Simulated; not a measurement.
# Geometry relaxation, with input and output: Ir (part 1 of 2)

The run: geometry relaxation of Ir (slab, 6 atoms in the cell). Method and program: DFT, PBEsol, plane waves, PAW, no spin polarisation.

Figures and captions count atoms from 1; the log counts them from 0 in places.

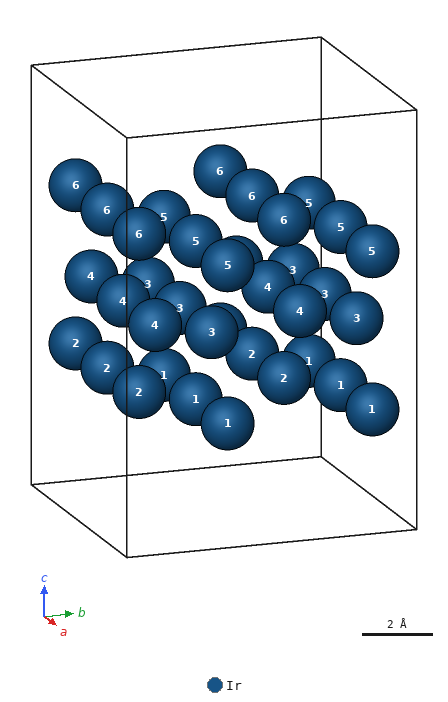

Fig. 1: The starting structure (spheres-only view of the 3 × 2 repeat of the cell, with the vacuum cut short, seen slightly off an axis; atoms are numbered from 1 in the order of the input). An atom can appear more than once, as a periodic image.

## Input file
```yaml
crystal:
  lattice:
    - [2.7192496415, 0.0, 0.0]
    - [0.0, 4.4080115152, 0.0]
    - [0.0, 0.0, 21.4949]
  atoms:
    - { symbol: Ir, position: [0.75, 0.75, 0.3721822781] }
    - { symbol: Ir, position: [0.25, 0.25, 0.4087016275] }
    - { symbol: Ir, position: [0.25, 0.75, 0.4817403253] }
    - { symbol: Ir, position: [0.75, 0.25, 0.5182596747] }
    - { symbol: Ir, position: [0.75, 0.75, 0.5912983725] }
    - { symbol: Ir, position: [0.25, 0.25, 0.6278177219] }
kpoints:
  mp_grid: { grid: [10, 6, 1] }
scf:
  occupations: { method: fermi_dirac, width: 0.05 }
hamiltonian:
  xc: pbesol
  pseudopotentials: { kind: paw }
output:
  forces: true
  stress: true
  eigenvalues: true
  write_density: true
  write_potential: true
  elf: true
  volumetric_format: npy
relax:
  f_tol: 0.01
  max_steps: 40
efield:
  axis: 3
  amplitude: 0
  dipole_correction: true
```

Hardware: 2 threads of Arm Neoverse V2, 24 GiB of memory available, shared host.

Run as:
```bash
dft run input.yaml --threads 2 --pin off --max-ram 4096MiB --backend cpu --events-out ev --progress --plain --runs-dir out
```

## What the program printed
```
Warning: output.stress: scf.convergence.dr2_threshold = 1e-7 eV (the SCF's general default) is looser than the 6e-10 eV advised for a printed stress (1e-10 eV for each atom of the cell: 6). What an SCF threshold leaves in a stress goes as its square root, and in the free energy as the threshold itself, and one threshold admits the most on a small cell: of the crystals measured, under no hybrid functional and no lock of the moments, on runs that ended without the residual-converged pass, on stresses that held no estimate of that error, the worst erred by over 100 MPa in a component at 1e-7 eV an atom and by under 5 at 1e-10. Every solve of this run answers to scf.convergence.dr2_threshold, and the tensor of one is reported: a single SCF on the reported geometry and on this run's grids (its basis.xc_grid and basis.ecutrho_ratio typed), with scf.convergence.dr2_threshold at 6e-10 eV or tighter, prints it and tightens no other solve. Else set scf.convergence.dr2_threshold to 6e-10 eV or tighter. The threshold is an SCF's pass mark: one that does not reach it within its budget of iterations ends unconverged, or closes short of it on a stop that the run arms, and scf.convergence.dr2_threshold's page says what that costs each kind of run
The last accepted step is kept in [file] (removed where the run ends without a failure and the disk answers)
Engine: dft, aarch64-unknown-linux-gnu
Pseudopotentials: kind: paw
Pseudopotential: Ir, paw, valence charge 17, recommended cutoff 420 eV (normal), Ir.paw
Functional definition: PBEsol
  exchange = pbesol_x
  correlation = pbesol_c
Crystal: 6 atoms, lattice volume = 257.648 Å³
Basis set: ecut = 420 eV, 5089 PW (Γ), exchange–correlation on 40×60×288 points (8 copies of the dense FFT grid, shifted against one another)
Bands: 62, of which v1, the nominal top of the filled ones, is band 51 counted from 1 (50 counted from 0)
Symmetry: 4 space group operations
k-points: 24 of 60
Non-local potential: Ir, projectors of the file, l = 0: 3, l = 1: 2, l = 2: 2, l = 3: 1
PAW form: soft (Blöchl's): semilocal exchange-correlation on the pseudo side does not see the compensation charge
PAW frozen core: Ir, regenerated for the run's functional, and the local potential with it (the file was generated under x = pbe(κ = 0.804, μ = 0.2195149727645171), c = pbe(β = 0.06672455060314922))
PAW one-centre angular grid: Ir, 590 points (default); XC on 64 Gauss nodes
Initial density: superposition of atomic densities (neutral atoms: chi_scale 0, normalization atom), corrected by the library's trained network
Initial wavefunctions: pseudopotential atomic-orbital guess
Functional: x = pbesol(κ = 0.804, μ = 0.12345679012345678), c = pbesol(β = 0.046)
SCF iter   1: F=—  HF=-70789.537198 eV  |F-HF|=—  |Δ(HF+E_count)|=         —  Δρ=8.56e-3  dr2=1.89e-1  ethr=1.77e-3  p=0.000 e·Å  D=3.86e-14 V/Å  ΔV_dip=-0.00 eV  dr2_dipole=3.72e-7  V_vac-E_F(+/−)=5.39/5.39 eV  ⟨swp⟩=8.4  Hψ=6572  notcnv=0  defer=11
efield: sawtooth ramp at fractional position 0.9500 (placed from the atoms, in the widest stretch of the axis that holds none; the zero of the levels goes with the place), width 0.1000; the density the first Hamiltonian is built on has a dipole p = 0.000 e·Å; the dipole correction subtracts the counter field D = 3.86e-14 V/Å, which shifts the + side's vacuum level by -0.00 eV against the − side's; the planar-averaged density in the ramp window peaks in size at 1.8e-5 e/Å³
preconditioner: auto → LDOS  [metal: Δε(μ)=0.042 eV  Ē_g=6.190 eV  σ=0.050 eV  W_gap=0.20  n_scr=46 (ndim 8)  ℏωp=17.0 eV  f_vac=0.595  D(μ)=6.99/eV (n_scr^D=36)  β→1.0]
SCF iter   2: F=—  HF=-70789.537484 eV  |F-HF|=—  |Δ(HF+E_count)|=   2.86e-4  Δρ=5.30e-3  dr2=1.04e-1  ethr=1.85e-4  p=-0.000 e·Å  D=-3.84e-5 V/Å  ΔV_dip=0.00 eV  dr2_dipole=1.00e-6  V_vac-E_F(+/−)=5.49/5.49 eV  ⟨swp⟩=4.0  Hψ=3940  notcnv=0  defer=27
SCF iter   3: F=—  HF=-70789.515153 eV  |F-HF|=—  |Δ(HF+E_count)|=   2.23e-2  Δρ=1.31e-3  dr2=6.18e-3  ethr=1.02e-4  p=-0.000 e·Å  D=-1.33e-5 V/Å  ΔV_dip=0.00 eV  dr2_dipole=7.36e-8  V_vac-E_F(+/−)=5.53/5.53 eV  ⟨swp⟩=2.1  Hψ=2381  notcnv=0  defer=27
SCF iter   4: F=—  HF=-70789.514346 eV  |F-HF|=—  |Δ(HF+E_count)|=   8.07e-4  Δρ=3.38e-4  dr2=8.17e-4  ethr=6.05e-6  p=-0.000 e·Å  D=-4.30e-6 V/Å  ΔV_dip=0.00 eV  dr2_dipole=2.95e-10  V_vac-E_F(+/−)=5.55/5.55 eV  ⟨swp⟩=2.8  Hψ=2675  notcnv=0  defer=27
SCF iter   5: F=—  HF=-70789.514311 eV  |F-HF|=—  |Δ(HF+E_count)|=   3.46e-5  Δρ=1.03e-4  dr2=3.87e-5  ethr=8.01e-7  p=-0.000 e·Å  D=-2.61e-6 V/Å  ΔV_dip=0.00 eV  dr2_dipole=1.01e-13  V_vac-E_F(+/−)=5.56/5.56 eV  ⟨swp⟩=2.3  Hψ=2117  notcnv=0  defer=27
SCF iter   6: F=—  HF=-70789.514333 eV  |F-HF|=—  |Δ(HF+E_count)|=   2.18e-5  Δρ=4.54e-5  dr2=1.09e-5  ethr=3.79e-8  p=-0.000 e·Å  D=-1.31e-6 V/Å  ΔV_dip=0.00 eV  dr2_dipole=1.73e-10  V_vac-E_F(+/−)=5.57/5.57 eV  ⟨swp⟩=2.5  Hψ=2825  notcnv=0  defer=27
iter 7 did not close the SCF: its close was put off until two iterations running show no level that it waits for move by more than its bar (scf_convergence_deferred on its scf_iter line)
SCF iter   7: F=-70789.514332 eV  HF=-70789.514332 eV  |F-HF|=4.01e-7  |Δ(HF+E_count)|=   1.54e-6  Δρ=1.56e-5  dr2=8.81e-7  ethr=2.45e-9  p=-0.000 e·Å  D=-3.93e-7 V/Å  ΔV_dip=0.00 eV  dr2_dipole=1.76e-11  V_vac-E_F(+/−)=5.58/5.58 eV  ⟨swp⟩=19.0  Hψ=14702  notcnv=0
iter 8 did not close the SCF: its close was put off until two iterations running show no level that it waits for move by more than its bar (scf_convergence_deferred on its scf_iter line)
SCF iter   8: F=-70789.514332 eV  HF=-70789.514332 eV  |F-HF|=1.85e-7  |Δ(HF+E_count)|=   6.55e-7  Δρ=7.81e-6  dr2=3.49e-7  ethr=8.64e-10  p=0.000 e·Å  D=3.28e-8 V/Å  ΔV_dip=-0.00 eV  dr2_dipole=2.01e-11  V_vac-E_F(+/−)=5.58/5.58 eV  ⟨swp⟩=12.1  Hψ=12733  notcnv=0
SCF iter   9: F=-70789.514332 eV  HF=-70789.514332 eV  |F-HF|=3.96e-8  |Δ(HF+E_count)|=   2.75e-9  Δρ=2.08e-6  dr2=1.02e-8  ethr=3.42e-10  p=0.000 e·Å  D=4.28e-8 V/Å  ΔV_dip=-0.00 eV  dr2_dipole=9.02e-14  V_vac-E_F(+/−)=5.58/5.58 eV  ⟨swp⟩=10.2  Hψ=12060  notcnv=0
SCF 1 converged in 9 iterations: F = -70789.514332 eV  dr2 = 1.02e-8
  greatest PAW one-centre occupation: 1.000 electrons in one spin orbital (limit 2), on the Ir atom at site 2 (counted from 0), in its partial waves of l = 0
relax step   1: F+E_penalty+E_count = -70789.51433228 eV  Δ(F+E_penalty+E_count) = +0.000e0 eV  max|allowed force component| = 1.670e0 eV/Å  Δτ_max = 0.0000 Å  (9 SCF iters, dr2 threshold 2.50e-6 eV, accepted)
Initial density: handed on by an earlier stage of this run
Initial wavefunctions: those handed on with the density
iter 1 solved again at ethr=7.08e-4 eV; its pass at ethr=3.10e-3 eV (dr2=7.22e-1 eV) is discarded
SCF iter   1: F=—  HF=-70789.899985 eV  |F-HF|=—  |Δ(HF+E_count)|=         —  Δρ=1.49e-2  dr2=7.47e-1  ethr=7.08e-4  p=0.000 e·Å  D=4.28e-8 V/Å  ΔV_dip=-0.00 eV  dr2_dipole=3.83e-12  V_vac-E_F(+/−)=5.50/5.50 eV  ⟨swp⟩=1.4  Hψ=6334  notcnv=0  defer=25
efield: sawtooth ramp at fractional position 0.9500 (handed on by an earlier solve), width 0.1000; the density the first Hamiltonian is built on has a dipole p = 0.000 e·Å; the dipole correction subtracts the counter field D = 4.28e-8 V/Å, which shifts the + side's vacuum level by -0.00 eV against the − side's; the planar-averaged density in the ramp window peaks in size at 4.3e-6 e/Å³
preconditioner: auto → LDOS  [metal: Δε(μ)=0.016 eV  Ē_g=6.517 eV  σ=0.050 eV  W_gap=0.08  n_scr=46 (ndim 8)  ℏωp=17.0 eV  f_vac=0.607  D(μ)=6.25/eV (n_scr^D=36)  β→1.0]
SCF iter   2: F=—  HF=-70789.858113 eV  |F-HF|=—  |Δ(HF+E_count)|=   4.19e-2  Δρ=6.99e-3  dr2=1.90e-1  ethr=7.08e-4  p=0.000 e·Å  D=5.20e-7 V/Å  ΔV_dip=-0.00 eV  dr2_dipole=6.30e-10  V_vac-E_F(+/−)=5.39/5.39 eV  ⟨swp⟩=2.6  Hψ=2359  notcnv=0  defer=25
SCF iter   3: F=—  HF=-70789.829635 eV  |F-HF|=—  |Δ(HF+E_count)|=   2.85e-2  Δρ=1.76e-3  dr2=1.61e-2  ethr=1.87e-4  p=0.000 e·Å  D=4.53e-7 V/Å  ΔV_dip=-0.00 eV  dr2_dipole=3.09e-11  V_vac-E_F(+/−)=5.45/5.45 eV  ⟨swp⟩=2.9  Hψ=2585  notcnv=0  defer=29
SCF iter   4: F=—  HF=-70789.826197 eV  |F-HF|=—  |Δ(HF+E_count)|=   3.44e-3  Δρ=3.86e-4  dr2=4.78e-4  ethr=1.58e-5  p=0.000 e·Å  D=2.92e-7 V/Å  ΔV_dip=-0.00 eV  dr2_dipole=3.23e-11  V_vac-E_F(+/−)=5.44/5.44 eV  ⟨swp⟩=2.9  Hψ=2889  notcnv=0  defer=29
SCF iter   5: F=—  HF=-70789.826262 eV  |F-HF|=—  |Δ(HF+E_count)|=   6.57e-5  Δρ=1.23e-4  dr2=3.96e-5  ethr=9.80e-8  p=0.000 e·Å  D=1.51e-7 V/Å  ΔV_dip=-0.00 eV  dr2_dipole=1.61e-12  V_vac-E_F(+/−)=5.45/5.45 eV  ⟨swp⟩=21.1  Hψ=17254  notcnv=0
SCF iter   6: F=-70789.826322 eV  HF=-70789.826318 eV  |F-HF|=4.46e-6  |Δ(HF+E_count)|=   5.53e-5  Δρ=3.86e-5  dr2=4.62e-6  ethr=3.88e-8  p=0.000 e·Å  D=8.84e-8 V/Å  ΔV_dip=-0.00 eV  dr2_dipole=3.03e-13  V_vac-E_F(+/−)=5.45/5.45 eV  ⟨swp⟩=18.7  Hψ=14891  notcnv=0
SCF 2 converged in 6 iterations: F = -70789.826322 eV  dr2 = 4.62e-6
  greatest PAW one-centre occupation: 1.000 electrons in one spin orbital (limit 2), on the Ir atom at site 3 (counted from 0), in its partial waves of l = 0
relax step   2: F+E_penalty+E_count = -70789.82632200 eV  Δ(F+E_penalty+E_count) = -3.120e-1 eV  max|allowed force component| = 4.132e-1 eV/Å  Δτ_max = 0.1949 Å  (6 SCF iters, dr2 threshold 1.00e-4 eV, accepted)
SCF iter   1: F=—  HF=-70789.842136 eV  |F-HF|=—  |Δ(HF+E_count)|=         —  Δρ=2.17e-3  dr2=1.68e-2  ethr=1.02e-4  p=0.000 e·Å  D=8.84e-8 V/Å  ΔV_dip=-0.00 eV  dr2_dipole=5.26e-13  V_vac-E_F(+/−)=5.46/5.46 eV  ⟨swp⟩=4.0  Hψ=3097  notcnv=0  defer=29
efield: sawtooth ramp at fractional position 0.9500 (handed on by an earlier solve), width 0.1000; the density the first Hamiltonian is built on has a dipole p = 0.000 e·Å; the dipole correction subtracts the counter field D = 8.84e-8 V/Å, which shifts the + side's vacuum level by -0.00 eV against the − side's; the planar-averaged density in the ramp window peaks in size at 3.5e-6 e/Å³
preconditioner: auto → LDOS  [metal: Δε(μ)=0.011 eV  Ē_g=6.445 eV  σ=0.050 eV  W_gap=0.05  n_scr=46 (ndim 8)  ℏωp=17.0 eV  f_vac=0.605  D(μ)=5.90/eV (n_scr^D=30)  β→1.0]
SCF iter   2: F=—  HF=-70789.840463 eV  |F-HF|=—  |Δ(HF+E_count)|=   1.67e-3  Δρ=9.88e-4  dr2=4.02e-3  ethr=1.64e-5  p=0.000 e·Å  D=7.37e-7 V/Å  ΔV_dip=-0.00 eV  dr2_dipole=4.95e-11  V_vac-E_F(+/−)=5.48/5.48 eV  ⟨swp⟩=2.1  Hψ=2451  notcnv=0  defer=29
SCF iter   3: F=—  HF=-70789.839887 eV  |F-HF|=—  |Δ(HF+E_count)|=   5.76e-4  Δρ=2.86e-4  dr2=4.67e-4  ethr=3.95e-6  p=0.000 e·Å  D=2.63e-7 V/Å  ΔV_dip=-0.00 eV  dr2_dipole=1.77e-13  V_vac-E_F(+/−)=5.47/5.47 eV  ⟨swp⟩=2.3  Hψ=2292  notcnv=0  defer=29
SCF iter   4: F=—  HF=-70789.839782 eV  |F-HF|=—  |Δ(HF+E_count)|=   1.05e-4  Δρ=6.09e-5  dr2=1.32e-5  ethr=4.58e-7  p=0.000 e·Å  D=1.08e-7 V/Å  ΔV_dip=-0.00 eV  dr2_dipole=1.28e-13  V_vac-E_F(+/−)=5.47/5.47 eV  ⟨swp⟩=2.9  Hψ=2644  notcnv=0  defer=29
SCF iter   5: F=-70789.839791 eV  HF=-70789.839789 eV  |F-HF|=2.17e-6  |Δ(HF+E_count)|=   6.64e-6  Δρ=1.65e-5  dr2=5.17e-7  ethr=1.05e-8  p=0.000 e·Å  D=1.18e-7 V/Å  ΔV_dip=-0.00 eV  dr2_dipole=2.89e-13  V_vac-E_F(+/−)=5.47/5.47 eV  ⟨swp⟩=20.9  Hψ=14932  notcnv=0
SCF 3 converged in 5 iterations: F = -70789.839791 eV  dr2 = 5.17e-7
relax step   3: F+E_penalty+E_count = -70789.83979097 eV  Δ(F+E_penalty+E_count) = -1.347e-2 eV  max|allowed force component| = 8.405e-2 eV/Å  Δτ_max = 0.0222 Å  (5 SCF iters, dr2 threshold 1.07e-5 eV, accepted)
SCF iter   1: F=—  HF=-70789.840150 eV  |F-HF|=—  |Δ(HF+E_count)|=         —  Δρ=2.78e-4  dr2=1.69e-4  ethr=5.96e-6  p=0.000 e·Å  D=1.18e-7 V/Å  ΔV_dip=-0.00 eV  dr2_dipole=9.87e-14  V_vac-E_F(+/−)=5.47/5.47 eV  ⟨swp⟩=2.0  Hψ=2794  notcnv=0  defer=23
efield: sawtooth ramp at fractional position 0.9500 (handed on by an earlier solve), width 0.1000; the density the first Hamiltonian is built on has a dipole p = 0.000 e·Å; the dipole correction subtracts the counter field D = 1.18e-7 V/Å, which shifts the + side's vacuum level by -0.00 eV against the − side's; the planar-averaged density in the ramp window peaks in size at 3.3e-6 e/Å³
preconditioner: auto → LDOS  [metal: Δε(μ)=0.012 eV  Ē_g=6.446 eV  σ=0.050 eV  W_gap=0.06  n_scr=46 (ndim 8)  ℏωp=17.0 eV  f_vac=0.605  D(μ)=5.90/eV (n_scr^D=30)  β→1.0]
SCF iter   2: F=—  HF=-70789.840182 eV  |F-HF|=—  |Δ(HF+E_count)|=   3.23e-5  Δρ=1.02e-4  dr2=5.45e-5  ethr=1.65e-7  p=-0.000 e·Å  D=-2.42e-7 V/Å  ΔV_dip=0.00 eV  dr2_dipole=9.88e-15  V_vac-E_F(+/−)=5.48/5.48 eV  ⟨swp⟩=3.2  Hψ=2987  notcnv=0  defer=27
SCF iter   3: F=—  HF=-70789.840175 eV  |F-HF|=—  |Δ(HF+E_count)|=   6.66e-6  Δρ=4.06e-5  dr2=9.26e-6  ethr=5.34e-8  p=-0.000 e·Å  D=-1.34e-7 V/Å  ΔV_dip=0.00 eV  dr2_dipole=6.40e-15  V_vac-E_F(+/−)=5.47/5.47 eV  ⟨swp⟩=2.2  Hψ=2279  notcnv=0  defer=27
SCF iter   4: F=-70789.840174 eV  HF=-70789.840174 eV  |F-HF|=1.51e-7  |Δ(HF+E_count)|=   1.28e-6  Δρ=8.83e-6  dr2=3.59e-7  ethr=4.33e-10  p=-0.000 e·Å  D=-9.68e-8 V/Å  ΔV_dip=0.00 eV  dr2_dipole=1.38e-13  V_vac-E_F(+/−)=5.47/5.47 eV  ⟨swp⟩=16.5  Hψ=14857  notcnv=0
SCF 4 converged in 4 iterations: F = -70789.840174 eV  dr2 = 3.59e-7
relax step   4: F+E_penalty+E_count = -70789.84017428 eV  Δ(F+E_penalty+E_count) = -3.833e-4 eV  max|allowed force component| = 3.660e-3 eV/Å  Δτ_max = 0.0041 Å  (4 SCF iters, dr2 threshold 4.42e-7 eV, accepted)
iter 1 solved again at ethr=3.52e-10 eV; its pass at ethr=3.10e-3 eV (dr2=3.59e-7 eV) is discarded
SCF iter   1: F=—  HF=-70789.840094 eV  |F-HF|=—  |Δ(HF+E_count)|=         —  Δρ=8.83e-6  dr2=3.59e-7  ethr=3.52e-10  p=-0.000 e·Å  D=-9.68e-8 V/Å  ΔV_dip=0.00 eV  dr2_dipole=1.52e-14  V_vac-E_F(+/−)=5.47/5.47 eV  ⟨swp⟩=1.0  Hψ=3648  notcnv=0
efield: sawtooth ramp at fractional position 0.9500 (handed on by an earlier solve), width 0.1000; the density the first Hamiltonian is built on has a dipole p = -0.000 e·Å; the dipole correction subtracts the counter field D = -9.68e-8 V/Å, which shifts the + side's vacuum level by +0.00 eV against the − side's; the planar-averaged density in the ramp window peaks in size at 3.2e-6 e/Å³
preconditioner: auto → LDOS  [metal: Δε(μ)=0.011 eV  Ē_g=6.446 eV  σ=0.050 eV  W_gap=0.05  n_scr=46 (ndim 8)  ℏωp=17.0 eV  f_vac=0.605  D(μ)=5.89/eV (n_scr^D=30)  β→1.0]
SCF iter   2: F=—  HF=-70789.840174 eV  |F-HF|=—  |Δ(HF+E_count)|=   8.03e-5  Δρ=6.82e-6  dr2=2.08e-7  ethr=3.52e-10  p=-0.000 e·Å  D=-3.31e-8 V/Å  ΔV_dip=0.00 eV  dr2_dipole=3.93e-14  V_vac-E_F(+/−)=5.47/5.47 eV  ⟨swp⟩=2.3  Hψ=2387  notcnv=0
SCF iter   3: F=-70789.840175 eV  HF=-70789.840174 eV  |F-HF|=4.08e-8  |Δ(HF+E_count)|=   1.99e-8  Δρ=1.43e-6  dr2=1.03e-8  ethr=9.80e-11  p=-0.000 e·Å  D=-3.26e-8 V/Å  ΔV_dip=0.00 eV  dr2_dipole=5.32e-14  V_vac-E_F(+/−)=5.47/5.47 eV  ⟨swp⟩=12.0  Hψ=12517  notcnv=0
SCF 5 converged in 3 iterations: F = -70789.840175 eV  dr2 = 1.03e-8
relax step   5: F+E_penalty+E_count = -70789.84017451 eV  Δ(F+E_penalty+E_count) = -2.289e-7 eV  max|allowed force component| = 3.406e-3 eV/Å  Δτ_max = 0.0000 Å  (3 SCF iters, accepted)
```

Timing: the run behind this (6 atoms in its input) took 87 s of wall time on 2 threads of Arm Neoverse V2. The machine was shared, and the program was a development build.
